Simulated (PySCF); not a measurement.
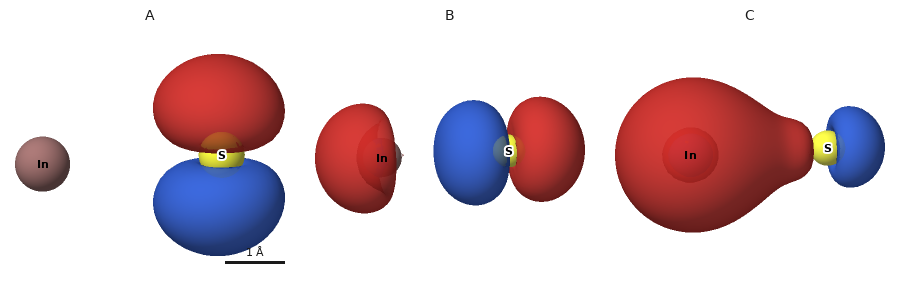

*InS (charge +1, triplet). Three frontier β-spin orbitals, each drawn at the value that holds 80 % of its norm (red and blue are the two phases), in no order; of a degenerate pair one member is drawn.*

Core potentials replace the inner electrons of In.

All numbers below come from PBE0/def2-SVPD, non-relativistic Hamiltonian with scalar-relativistic core potentials where named, at a bond length of 3.160 Å in PySCF.

Q: Name the orbitals and rank them from lowest to highest energy.

A: Orbital C: σ, occupied in this spin, −15.26 eV; mainly on In (85 %).
Orbital B: σ, occupied in this spin, −12.54 eV; mainly on S (80 %).
Orbital A: π, empty in this spin, −9.55 eV; mainly on S (95 %).
